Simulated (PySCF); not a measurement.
## Electronic structure of C4H3N2Si (doublet) in real space

```xyz
10

N     2.9283    0.8806    0.4570
C     1.8682    0.4489    0.3431
C     0.5689   -0.0214    0.1775
C     0.1257   -1.2224    0.6182
C    -1.2684   -1.4129    0.2824
N    -1.9222   -0.5451   -0.3184
Si   -0.9127    0.8629   -0.6831
H     0.7086   -1.9607    1.1446
H    -1.3676    2.0139    0.0745
H    -0.7200    0.9608   -2.1182
```

Geometry: GFN2-xTB.

These are results of PySCF, UKS B3LYP, pcH-1 on C H N Si, non-relativistic, mean-field spin-orbit, GIAO, not measurements.

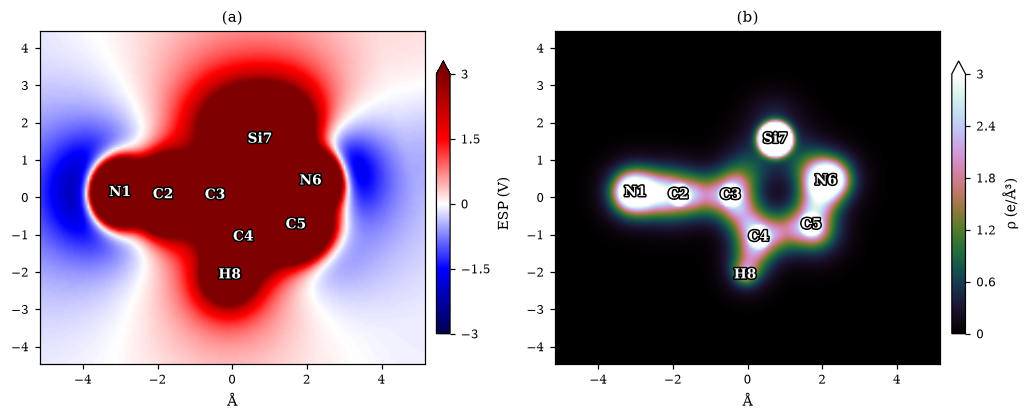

Figure 1. (a) molecular electrostatic potential; (b) electron density on the plane of atoms C3, C4 and H8.

Interpret the plot.

Answer. The plane passes through N, C, Si and H nuclei. C–N (1.15 Å): ρ is about 3.6 e/Å³ halfway. C–C (1.35 Å): ρ is about 2.2 e/Å³ halfway. Si–N (1.77 Å): the density is about 1 e/Å³ at the midpoint. C–Si (1.93 Å): ρ at the midpoint is about 0.87 e/Å³. C–H (1.08 Å): ρ is about 2.1 e/Å³ halfway. In this plane, outside the dense part of the molecule, the potential is most negative (−2.0 V) near N1.

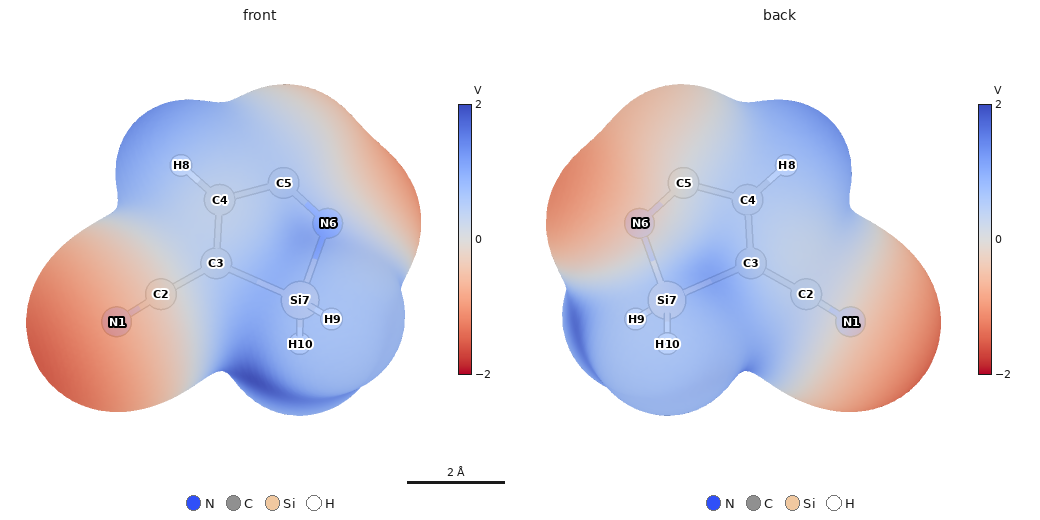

Figure 2. The electrostatic potential painted on the density surface at 0.001 e/bohr³, seen from the front and from behind; the colour scale runs from red (negative) to blue (positive).

Describe the electrostatic potential map.

Answer. The most negative region (about −1.5 V) lies over N1, the most positive (about +1.9 V) over Si7. N1 is a likely acceptor of a hydrogen bond.

The PySCF run behind this (10 atoms in its input) took 49 s on one thread of Intel Xeon Platinum 8488C, with a peak memory of 0.75 GiB. The host was shared with other jobs.
